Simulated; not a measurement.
## Simulated STM of Fe monolayer on Pt(111), started ferromagnetic

Wanted: filled- and empty-state images of Fe monolayer on Pt(111), started ferromagnetic.

Method: plane-wave DFT, PBE, built-in PAW, in the first sound run; inputs show where later runs differ.

## 1. Starting point

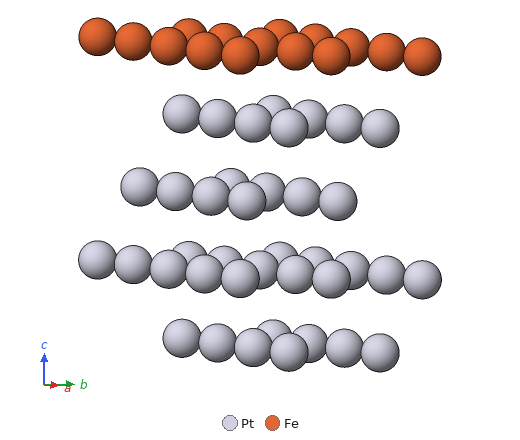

Start, viewed from the side, with the c axis up; platinum light grey, iron orange. 2×2×1 cells are drawn. Some periodic images of atoms are drawn too.

The cell holds 10 atoms: 8 Pt and 2 Fe. Its edges and angles: a = 5.544 Å, b = 2.772 Å, c = 26.013 Å, α = 90.0°, β = 90.0°, γ = 60.0°. Vacuum lies along c.

## 2. Relaxation

The structure is relaxed first, because levels and dipoles at a surface follow the positions of the outer atoms.

Input file input.yaml:

```yaml
crystal:
  lattice:
    - [5.5437171645, 0.0, 0.0]
    - [1.3859292911, 2.4004999479, 0.0]
    - [0.0, 0.0, 26.012913167]
  atoms:
    - { symbol: Pt, position: [0.33333333, 0.66666667, 0.3267607878] }
    - { symbol: Pt, position: [0.83333333, 0.66666667, 0.3267607878] }
    - { symbol: Pt, position: [0.0, 0.0, 0.4137642326] }
    - { symbol: Pt, position: [0.5, 0.0, 0.4137642326] }
    - { symbol: Pt, position: [0.16666667, 0.33333333, 0.5007676775] }
    - { symbol: Pt, position: [0.66666667, 0.33333333, 0.5007676775] }
    - { symbol: Pt, position: [0.33333333, 0.66666667, 0.5877711223] }
    - { symbol: Pt, position: [0.83333333, 0.66666667, 0.5877711223] }
    - { symbol: Fe, position: [0.0, 0.0, 0.6732392122], spin: 3.0 }
    - { symbol: Fe, position: [0.5, 0.0, 0.6732392122], spin: 3.0 }
magnetization:
  spin_polarized: true
kpoints:
  mp_grid: { grid: [6, 11, 1] }
hamiltonian:
  xc: pbe
scf:
  occupations: { method: fermi_dirac, width: 0.1 }
  convergence: { dr2_threshold: 1.0e-08 }
efield:
  axis: 3
  dipole_correction: true
  ramp_position: 0.97
  ramp_width: 0.06
relax:
  f_tol: 0.015
  max_steps: 90
  constraints: [{ sites: [0, 1, 2, 3] }]
output:
  write_potential: true
  write_density: true
  volumetric_format: npy
```

Run with:

```sh
$ dft run input.yaml --threads 4 --pin off --max-ram 12288MiB --backend cpu --events-out ev --progress --plain --runs-dir out
```

Numbers of over 12 decimals in the logs are rounded to 6 here.

What it wrote:

```text
Warning: crystal.symmetry: narrowed to the stabiliser of the k-point mesh — unitary ops 4 → 2; excluded 2 operations that carry a point of the 6×11×1 mesh (shift [0, 0, 0]) off the mesh (the run samples exactly the mesh kpoints.mp_grid names, as under crystal.symmetry.detect: false, and its converged state has the mesh's symmetry, not the crystal's; ε∞, the Born charges and the force constants of a linear response (`dielectric:` by the response, `phonons.method: dfpt`) are averaged over those of the crystal's operations that the state keeps within a tolerance, where `mesh_tensors`, `unaveraged_element` or `gamma_mean_max_change_ev_ang2` stands beside them; [rest of the remark cut]
Engine: dft, aarch64-unknown-linux-gnu
Pseudopotentials: kind: paw
Pseudopotential: Pt, paw, valence charge 18, recommended cutoff 420 eV (normal), Pt.paw
Pseudopotential: Fe, paw, valence charge 16, recommended cutoff 420 eV (normal), Fe.paw
Functional definition: PBE
  parameter kappa = 0.804
  parameter beta = 0.066725
  exchange = pbe_x(kappa = kappa, mu = beta*pi^2/3)
  correlation = pbe_c(beta = beta)
Crystal: 10 atoms, lattice volume = 346.172 Å³
Basis set: ecut = 420 eV, 6807 PW (Γ), exchange–correlation on 80×40×360 points (8 copies of the dense FFT grid, shifted against one another)
Bands: 110, of which v1, the nominal top of the filled ones, is band 88 counted from 1 (87 counted from 0)
Symmetry: 2 space group operations
k-points: 34 of 66 (time reversal used)
Non-local potential: Pt, projectors of the file, l = 0: 3, l = 1: 2, l = 2: 2, l = 3: 1
Non-local potential: Fe, projectors of the file, l = 0: 3, l = 1: 2, l = 2: 3, l = 3: 1
PAW form: soft (Blöchl's): semilocal exchange-correlation on the pseudo side does not see the compensation charge
PAW one-centre angular grid: Pt, 590 points (default); XC on 64 Gauss nodes
PAW one-centre angular grid: Fe, 590 points (default); XC on 64 Gauss nodes
Initial density: superposition of atomic densities (neutral atoms: chi_scale 0, normalization atom)
Starting moments: Σ|m| = 6 μB on 2 of 10 sites
Initial wavefunctions: pseudopotential atomic-orbital guess
Functional: x = pbe(κ = 0.804, μ = 0.219515), c = pbe(β = 0.066725)
SCF iter   1: F=—  HF=-109144.552262 eV  |F-HF|=—  |Δ(HF+E_count)|=         —  Δρ=3.68e-2 (↑3.52e-2 ↓3.68e-2)  dr2=8.01e1  dr2_m=1.34e-1  M=5.586 μB ∫|m|=6.013 μB  β_m=1.00  ethr=3.10e-3  p=0.000 e·Å  D=1.29e-8 V/Å  ΔV_dip=-0.00 eV  dr2_dipole=2.04e1  V_vac-E_F(+/−)=4.79/4.79 eV  ⟨swp⟩=7.2  Hψ=30578  notcnv=0  defer=164
Mixer restart at iter 1: flushing history
efield: sawtooth ramp at fractional position 0.9700 (set: `efield.ramp_position`, or a place that a band, a saddle search or an elastic batch's reference lends), width 0.0600; the density the first Hamiltonian is built on has a dipole p = 0.000 e·Å; the dipole correction subtracts the counter field D = 1.29e-8 V/Å, which shifts the + side's vacuum level by -0.00 eV against the − side's; the planar-averaged density in the ramp window peaks in size at 1.3e-5 e/Å³
preconditioner: auto → LDOS  [metal: Δε(μ)=0.003 eV  Ē_g=7.213 eV  σ=0.100 eV  W_gap=0.01  n_scr=68 (ndim 8)  ℏωp=19.6 eV  f_vac=0.521  D(μ)=14.16/eV (n_scr^D=128)]
spin=Collinear: LDOS preconditioning applied to the charge; magnetization (m = ρ↑ − ρ↓) channel mixes plain (no charge-response kernel on spin).
SCF iter   2: F=—  HF=-109141.799168 eV  |F-HF|=—  |Δ(HF+E_count)|=    2.75e0  Δρ=2.21e-2 (↑2.21e-2 ↓1.83e-2)  dr2=2.26e1  dr2_m=7.82e-2  M=5.816 μB ∫|m|=6.456 μB  β_m=0.43  ethr=3.10e-3  p=-0.002 e·Å  D=-8.09e-4 V/Å  ΔV_dip=0.02 eV  dr2_dipole=4.42e0  V_vac-E_F(+/−)=5.06/5.04 eV  ⟨swp⟩=2.1  Hψ=12803  notcnv=0  defer=393
density mixer auto → msr1: a metal under ldos (density of states about μ 2.39 of a free-electron gas's, 68 screened modes)
SCF iter   3: F=—  HF=-109141.945963 eV  |F-HF|=—  |Δ(HF+E_count)|=   1.47e-1  Δρ=8.15e-3 (↑5.93e-3 ↓8.15e-3)  dr2=1.26e0  dr2_m=8.56e-2  M=6.264 μB ∫|m|=6.967 μB  β_m=0.48  ethr=3.10e-3  p=0.017 e·Å  D=9.05e-3 V/Å  ΔV_dip=-0.24 eV  dr2_dipole=7.74e-1  V_vac-E_F(+/−)=5.17/5.41 eV  ⟨swp⟩=2.5  Hψ=11700  notcnv=0  defer=387
SCF iter   4: F=—  HF=-109142.132004 eV  |F-HF|=—  |Δ(HF+E_count)|=   1.86e-1  Δρ=4.98e-3 (↑3.72e-3 ↓4.98e-3)  dr2=6.15e-1  dr2_m=3.73e-2  M=6.359 μB ∫|m|=6.996 μB  β_m=0.72  ethr=7.15e-4  p=0.036 e·Å  D=1.89e-2 V/Å  ΔV_dip=-0.49 eV  dr2_dipole=3.88e-1  V_vac-E_F(+/−)=4.98/5.48 eV  ⟨swp⟩=2.1  Hψ=9332  notcnv=0  defer=438
SCF iter   5: F=—  HF=-109142.211429 eV  |F-HF|=—  |Δ(HF+E_count)|=   7.94e-2  Δρ=1.70e-3 (↑1.70e-3 ↓1.62e-3)  dr2=9.17e-2  dr2_m=2.93e-4  M=6.446 μB ∫|m|=7.033 μB  β_m=0.59  ethr=3.49e-4  p=0.074 e·Å  D=3.86e-2 V/Å  ΔV_dip=-1.00 eV  dr2_dipole=5.07e-3  V_vac-E_F(+/−)=4.64/5.64 eV  ⟨swp⟩=2.0  Hψ=11222  notcnv=0  defer=449
SCF iter   6: F=—  HF=-109142.197853 eV  |F-HF|=—  |Δ(HF+E_count)|=         —  Δρ=6.20e-4 (↑5.87e-4 ↓6.20e-4)  dr2=1.34e-2  dr2_m=5.86e-4  M=6.443 μB ∫|m|=7.026 μB  β_m=0.59  ethr=5.21e-5  p=0.077 e·Å  D=4.00e-2 V/Å  ΔV_dip=-1.04 eV  dr2_dipole=1.26e-4  V_vac-E_F(+/−)=4.61/5.65 eV  ⟨swp⟩=2.0  Hψ=11159  notcnv=0  defer=449
SCF iter   7: F=—  HF=-109142.198658 eV  |F-HF|=—  |Δ(HF+E_count)|=   8.04e-4  Δρ=3.57e-4 (↑3.05e-4 ↓3.57e-4)  dr2=5.50e-3  dr2_m=7.90e-5  M=6.448 μB ∫|m|=7.036 μB  β_m=0.70  ethr=7.60e-6  p=0.078 e·Å  D=4.06e-2 V/Å  ΔV_dip=-1.06 eV  dr2_dipole=2.52e-4  V_vac-E_F(+/−)=4.60/5.66 eV  ⟨swp⟩=1.7  Hψ=8653  notcnv=0  defer=449
SCF iter   8: F=—  HF=-109142.198800 eV  |F-HF|=—  |Δ(HF+E_count)|=   1.43e-4  Δρ=1.63e-4 (↑1.24e-4 ↓1.63e-4)  dr2=1.36e-3  dr2_m=1.10e-5  M=6.455 μB ∫|m|=7.047 μB  β_m=0.59  ethr=3.13e-6  p=0.081 e·Å  D=4.25e-2 V/Å  ΔV_dip=-1.10 eV  dr2_dipole=1.47e-4  V_vac-E_F(+/−)=4.57/5.67 eV  ⟨swp⟩=1.8  Hψ=9309  notcnv=0  defer=455
SCF iter   9: F=—  HF=-109142.198720 eV  |F-HF|=—  |Δ(HF+E_count)|=   8.04e-5  Δρ=7.95e-5 (↑7.95e-5 ↓5.72e-5)  dr2=1.26e-4  dr2_m=4.05e-6  M=6.460 μB ∫|m|=7.053 μB  β_m=0.70  ethr=7.71e-7  p=0.082 e·Å  D=4.28e-2 V/Å  ΔV_dip=-1.11 eV  dr2_dipole=3.56e-6  V_vac-E_F(+/−)=4.56/5.67 eV  ⟨swp⟩=2.1  Hψ=9871  notcnv=0  defer=455
SCF iter  10: F=—  HF=-109142.198743 eV  |F-HF|=—  |Δ(HF+E_count)|=   2.29e-5  Δρ=3.10e-5 (↑3.10e-5 ↓2.87e-5)  dr2=4.85e-5  dr2_m=2.29e-7  M=6.461 μB ∫|m|=7.054 μB  β_m=0.63  ethr=7.15e-8  p=0.082 e·Å  D=4.29e-2 V/Å  ΔV_dip=-1.12 eV  dr2_dipole=1.47e-5  V_vac-E_F(+/−)=4.56/5.67 eV  ⟨swp⟩=2.0  Hψ=10488  notcnv=0  defer=455
[...]
SCF iter   2: F=—  HF=-109142.445344 eV  |F-HF|=—  |Δ(HF+E_count)|=   1.25e-4  Δρ=6.20e-5 (↑6.02e-5 ↓6.20e-5)  dr2=6.59e-5  dr2_m=3.08e-7  M=6.439 μB ∫|m|=7.088 μB  β_m=0.34  ethr=9.90e-8  p=0.085 e·Å  D=4.45e-2 V/Å  ΔV_dip=-1.16 eV  dr2_dipole=1.04e-5  V_vac-E_F(+/−)=4.54/5.70 eV  ⟨swp⟩=2.0  Hψ=11558  notcnv=0  defer=476
density mixer auto → msr1: a metal under ldos (density of states about μ 2.36 of a free-electron gas's, 68 screened modes)
SCF iter   3: F=—  HF=-109142.445339 eV  |F-HF|=—  |Δ(HF+E_count)|=   5.12e-6  Δρ=4.93e-5 (↑4.93e-5 ↓3.67e-5)  dr2=1.24e-5  dr2_m=2.95e-6  M=6.440 μB ∫|m|=7.089 μB  β_m=0.60  ethr=3.74e-8  p=0.085 e·Å  D=4.44e-2 V/Å  ΔV_dip=-1.16 eV  dr2_dipole=4.27e-7  V_vac-E_F(+/−)=4.54/5.70 eV  ⟨swp⟩=1.7  Hψ=8407  notcnv=0  defer=476
SCF iter   4: F=—  HF=-109142.445341 eV  |F-HF|=—  |Δ(HF+E_count)|=   2.03e-6  Δρ=1.64e-5 (↑1.64e-5 ↓1.41e-5)  dr2=3.28e-6  dr2_m=2.29e-7  M=6.441 μB ∫|m|=7.089 μB  β_m=0.67  ethr=7.05e-9  p=0.085 e·Å  D=4.45e-2 V/Å  ΔV_dip=-1.16 eV  dr2_dipole=9.93e-11  V_vac-E_F(+/−)=4.54/5.70 eV  ⟨swp⟩=2.0  Hψ=10173  notcnv=0  defer=476
SCF iter   5: F=—  HF=-109142.445341 eV  |F-HF|=—  |Δ(HF+E_count)|=   2.81e-7  Δρ=5.81e-6 (↑5.81e-6 ↓4.07e-6)  dr2=5.13e-7  dr2_m=3.05e-8  M=6.441 μB ∫|m|=7.089 μB  β_m=0.62  ethr=1.86e-9  p=0.085 e·Å  D=4.45e-2 V/Å  ΔV_dip=-1.16 eV  dr2_dipole=8.72e-10  V_vac-E_F(+/−)=4.54/5.70 eV  ⟨swp⟩=2.0  Hψ=10685  notcnv=0  defer=476
SCF iter   6: F=—  HF=-109142.445342 eV  |F-HF|=—  |Δ(HF+E_count)|=   1.18e-7  Δρ=2.34e-6 (↑2.34e-6 ↓1.81e-6)  dr2=8.19e-8  dr2_m=2.54e-9  M=6.441 μB ∫|m|=7.089 μB  β_m=0.57  ethr=2.91e-10  p=0.085 e·Å  D=4.45e-2 V/Å  ΔV_dip=-1.16 eV  dr2_dipole=4.76e-9  V_vac-E_F(+/−)=4.54/5.70 eV  ⟨swp⟩=2.5  Hψ=12231  notcnv=0  defer=476
SCF iter   7: F=—  HF=-109142.445342 eV  |F-HF|=—  |Δ(HF+E_count)|=   3.57e-8  Δρ=1.20e-6 (↑1.20e-6 ↓1.16e-6)  dr2=9.29e-8  dr2_m=1.54e-9  M=6.441 μB ∫|m|=7.089 μB  β_m=0.60  ethr=4.66e-11  p=0.085 e·Å  D=4.45e-2 V/Å  ΔV_dip=-1.16 eV  dr2_dipole=3.34e-8  V_vac-E_F(+/−)=4.54/5.70 eV  ⟨swp⟩=2.1  Hψ=10758  notcnv=0  defer=476
SCF iter   8: F=—  HF=-109142.445342 eV  |F-HF|=—  |Δ(HF+E_count)|=   3.24e-8  Δρ=1.44e-6 (↑1.44e-6 ↓6.05e-7)  dr2=5.38e-8  dr2_m=1.60e-9  M=6.441 μB ∫|m|=7.089 μB  β_m=0.60  ethr=4.66e-11  p=0.085 e·Å  D=4.45e-2 V/Å  ΔV_dip=-1.16 eV  dr2_dipole=2.39e-8  V_vac-E_F(+/−)=4.54/5.70 eV  ⟨swp⟩=2.0  Hψ=8827  notcnv=0  defer=476
SCF iter   9: F=—  HF=-109142.445342 eV  |F-HF|=—  |Δ(HF+E_count)|=   6.29e-9  Δρ=3.61e-7 (↑2.39e-7 ↓3.61e-7)  dr2=2.88e-9  dr2_m=1.19e-10  M=6.441 μB ∫|m|=7.089 μB  β_m=0.57  ethr=3.06e-11  p=0.085 e·Å  D=4.45e-2 V/Å  ΔV_dip=-1.16 eV  dr2_dipole=1.26e-10  V_vac-E_F(+/−)=4.54/5.70 eV  ⟨swp⟩=1.4  Hψ=7607  notcnv=0  defer=476
SCF iter  10: F=-109142.445342 eV  HF=-109142.445342 eV  |F-HF|=9.40e-9  |Δ(HF+E_count)|=   1.63e-9  Δρ=6.02e-7 (↑2.01e-7 ↓6.02e-7)  dr2=6.96e-9  dr2_m=3.56e-10  M=6.441 μB ∫|m|=7.089 μB  ethr=1.64e-12  p=0.085 e·Å  D=4.45e-2 V/Å  ΔV_dip=-1.16 eV  dr2_dipole=3.26e-9  V_vac-E_F(+/−)=4.54/5.70 eV  ⟨swp⟩=6.2  Hψ=43257  notcnv=0
SCF 4 converged in 10 iterations: F = -109142.445342 eV  dr2 = 6.96e-9
relax step   4: F+E_penalty+E_count = -109142.44534158 eV  Δ(F+E_penalty+E_count) = -3.720e-5 eV  max|allowed force component| = 2.510e-3 eV/Å  Δτ_max = 0.0032 Å  (10 SCF iters, accepted)
NSCF: frozen V_eff on 34 k-points
the band table was solved once a step of the walk had ended and its energy, with any forces and stress, was formed, with the checks that follow a solve (37667 applications of the Hamiltonian). They found nothing against the state; the energy, forces and stress were not computed again (output.eigenvalues in the input reference)
WARN: The output density's exchange-correlation potential varies sharply where the density is thin. Do not read a vacuum level from v_tot or v_xc, or from such a field of the output density. On a cell that repeats whose density bears no net charge and no dipole along the vacuum's axis use v_es (v_loc + v_h of the components); under efield.dipole_correction with no amplitude use v_es + v_field, which holds any externa [...]
SCF converged after 10 iterations
Magnetization: 6.4411 μB (91.2206 up, 84.7794 down)
Absolute magnetization: 7.0898 μB (∫|ρ↑−ρ↓|, with the PAW one-centre terms)
Spin contamination: 0.9013 ħ² per cell (⟨S²⟩ above its minimum at these occupations)
Per-site moments (μB) at R_I (Å): [(-0.029849, 1.143392), (-0.029849, 1.143392), (-0.036185, 1.143392), (-0.036185, 1.143392), (0.00525327, 1.143392), (0.00525327, 1.143392), (0.260171, 1.079430), (0.260171, 1.079430), (3.023030, 1.079430), (3.023030, 1.079430)]
Free energy (F): -109142.445342 eV
Harris-Foulkes:  -109142.445342 eV  (|F-HF|=9.40e-9)
Internal energy: -109141.934677 eV  (E = F + TS)
E sigma→0 (E₀):  -109142.190009 eV
Entropy (-TS):   -0.510665 eV (-51.067 meV/atom)
Fermi energy:    6.436452 eV
Dipole field:    D = 0.044544 V/Å  (p = 0.085215 e·Å, saw-weighted, corrected)
Work function:   Φ+ = 4.5404 eV   Φ− = 5.6992 eV
Levels:          The Fermi level and band energies are counted from a zero that moves with the ramp; work functions are not
--- Per-component energies (eV) ---
  E_band       = -4251.668335
  E_kinetic    = 5784.735214
  E_local      = -314575.016695  (includes V_loc(G=0)·N_el)
  E_nonlocal   = 2049.242140
  E_hartree    = 154060.165539
  E_xc         = -2321.434463
  E_vxc        = -2714.476756  (∫ρ·V_xc dr)
  E_paw        = -78371.396467  (= ΣΔE_a)
  E_vpaw       = -2916.667175  (= ΣTr[D̂ρ^β])
  E_aug_tail   = 0.003239  (compensation charges beyond the density's cutoff)
  E_efield     = 0.001898  (sawtooth field / dipole correction)
  E_vefield    = 0.181891  (∫n·V_field dr)
  E_ewald      = 124231.764919
  E_smearing   = -0.510665  (= −TS)
  E_closure    = -0.000000  (closes the sum)
  Σ components = -109142.445342   (vs F -109142.445342, Δ=0.00e0)
--- Forces (eV/Å), atoms counted from 1 ---
  atom   1  Pt     0.00051568    -0.00375861    -0.53030741
  atom   2  Pt     0.00051568    -0.00375861    -0.53030741
  atom   3  Pt     0.00062801     0.00322952     0.52986825
  atom   4  Pt     0.00062801     0.00322952     0.52986825
  atom   5  Pt    -0.00056066    -0.00006808     0.00250973
  atom   6  Pt    -0.00056066    -0.00006808     0.00250973
  atom   7  Pt    -0.00053430     0.00055397    -0.00030674
  atom   8  Pt    -0.00053430     0.00055397    -0.00030674
  atom   9  Fe    -0.00004898     0.00004341    -0.00177580
  atom  10  Fe    -0.00004898     0.00004341    -0.00177580
  max |Σ_I F_I| component: 2.40e-5 eV/Å
--- Band table (eV; the first three rows and the last of 68) ---
  k-point 0 ↑: bands = [... 84 lower, 5.7530, 5.7613, 5.9580, 6.1071, 6.2354, 6.3560, 6.3611, 6.5051, ... 18 higher]
  k-point 1 ↑: bands = [... 84 lower, 5.3431, 5.4550, 5.7626, 5.8564, 5.9040, 6.0303, 6.2324, 6.3699, ... 18 higher]
  k-point 2 ↑: bands = [... 84 lower, 5.2174, 5.2437, 5.4167, 5.4219, 5.7668, 5.9196, 6.3678, 6.3963, ... 18 higher]
  k-point 33 ↓: bands = [... 84 lower, 6.9651, 7.1546, 7.2295, 7.2819, 7.4745, 7.7642, 7.8211, 8.2564, ... 18 higher]
--- Relaxed structure (4 steps of the walk, 4 accepted, 0 SCFs on fresh bases) ---
  F+E_penalty+E_count = -109142.44534158 eV   max|allowed force component| = 2.510e-3 eV/Å
  atoms:
    - { symbol: Pt, position: [0.33333333, 0.666667, 0.326761] }
    - { symbol: Pt, position: [0.833333, 0.666667, 0.326761] }
    - { symbol: Pt, position: [0.0, 0.0, 0.413764] }
    - { symbol: Pt, position: [0.5, 0, 0.413764] }
    - { symbol: Pt, position: [0.166306, 0.332831, 0.503562] }
    - { symbol: Pt, position: [0.666306, 0.332831, 0.503562] }
    - { symbol: Pt, position: [0.332161, 0.668371, 0.595765] }
    - { symbol: Pt, position: [0.832161, 0.668371, 0.595765] }
    - { symbol: Fe, position: [-0.00116219, 0.00157716, 0.675364] }
    - { symbol: Fe, position: [0.498838, 0.00157716, 0.675364] }
```

Run time: 7.4 min. Hardware: 4 threads of Arm Neoverse V1, shared host; peak memory 2.2 GiB; 29 min of CPU time.

Relaxation path:

```tsv
step	energy less that of the first step (eV)	largest force component (eV/Å)
1	0.0000	1.4702
2	-0.2274	0.3523
3	-0.2466	0.0161
4	-0.2466	0.0025
```

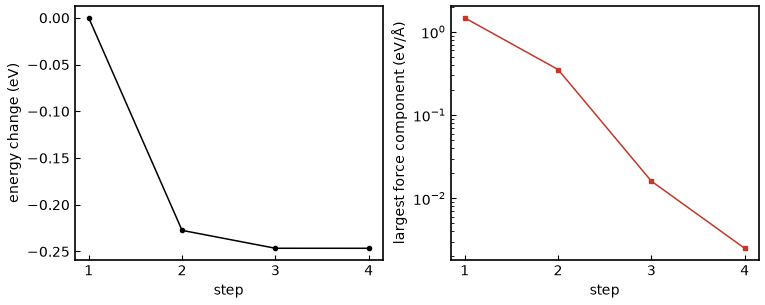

Energy and largest force along the relaxation.

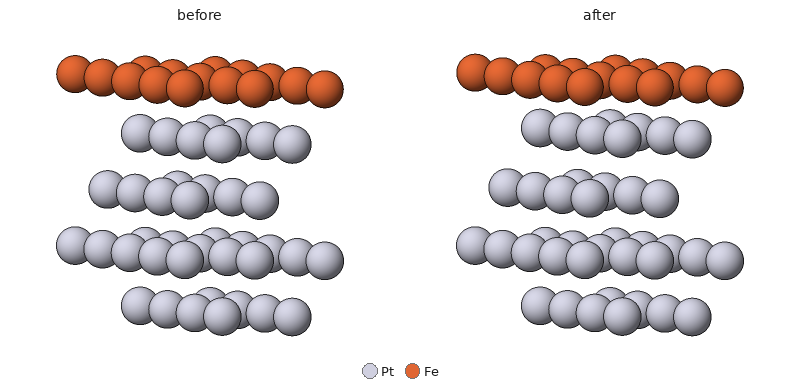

Before and after, at one scale.

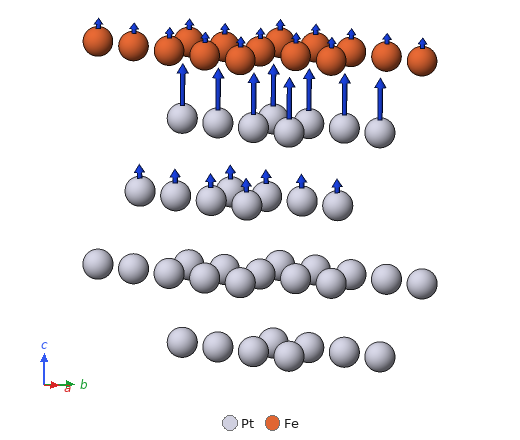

Displacements in the relaxation, exaggerated; the longest in the cell stands for 0.21 Å. 2×2×1 cells are drawn. Some periodic images of atoms are drawn too.

The atoms that moved most (Å):

```tsv
atom	dx	dy	dz	length
Pt7	-0.004	0.004	0.208	0.208
Pt8	-0.004	0.004	0.208	0.208
Pt5	-0.003	-0.001	0.073	0.073
Pt6	-0.003	-0.001	0.073	0.073
Fe9	-0.004	0.004	0.055	0.056
Fe10	-0.004	0.004	0.055	0.056
```

The relaxed structure:

```cif
data_structure
_symmetry_space_group_name_H-M 'P 1'
_symmetry_Int_Tables_number 1
_cell_length_a 5.5437
_cell_length_b 2.7719
_cell_length_c 26.0129
_cell_angle_alpha 90.000
_cell_angle_beta 90.000
_cell_angle_gamma 60.000
_cell_volume 346.17
loop_
_atom_site_label
_atom_site_type_symbol
_atom_site_fract_x
_atom_site_fract_y
_atom_site_fract_z
_atom_site_occupancy
Pt1 Pt 0.33333 0.66667 0.32676 1
Pt2 Pt 0.83333 0.66667 0.32676 1
Pt3 Pt 0.00000 0.00000 0.41376 1
Pt4 Pt 0.50000 0.00000 0.41376 1
Pt5 Pt 0.16631 0.33283 0.50356 1
Pt6 Pt 0.66631 0.33283 0.50356 1
Pt7 Pt 0.33216 0.66837 0.59576 1
Pt8 Pt 0.83216 0.66837 0.59576 1
Fe9 Fe 0.99884 0.00158 0.67536 1
Fe10 Fe 0.49884 0.00158 0.67536 1
```

Numbers from this step:

| Property | Result |
| --- | --- |
| energy at zero smearing | -109142.1900 eV |
| total moment | 6.441 μB |
| work function, upper face | 4.540 eV |
| work function, lower face | 5.699 eV |
| dipole along the normal | 0.08521 e·Å |
| step between the vacuum levels | -1.159 eV |

Site moment by atom:

```tsv
atom	site moment (μB)
Pt1	-0.03
Pt2	-0.03
Pt3	-0.04
Pt4	-0.04
Pt5	0.01
Pt6	0.01
Pt7	0.26
Pt8	0.26
Fe9	3.02
Fe10	3.02
```

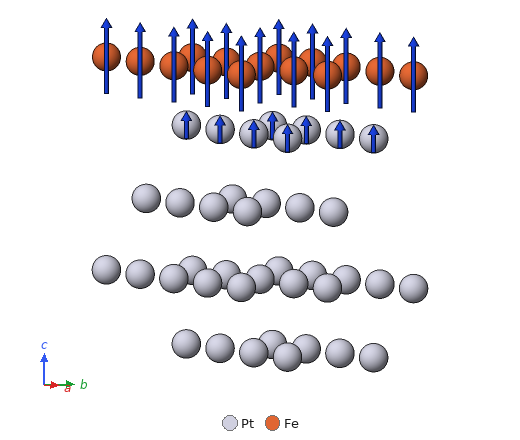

Site moment as arrows, the longest 3.02 μB. Up and down stand for the sign. Arrows give size and sign along the axis of quantisation, drawn up and down the page. Each arrow also spans its atom, so small moments look longer than they are. 2×2×1 cells are drawn. Some periodic images of atoms are drawn too.

The relaxation took 4 steps and lowered the energy by 0.25 eV; the largest force on the free atoms ends at 0.0025 eV/Å.

The work function of the upper face is 4.54 eV.

(Continued in part 2 of 4.)

[Logs are printed without paths, hosts, clocks, repeated set-up lines and the standing remarks that a program may print on its own settings, such as how far it seeks lower states.]

[Hosts, paths, dates, database ids (printed as entryN), source tags and the programs' standing remarks are cut or masked in the printed files.]
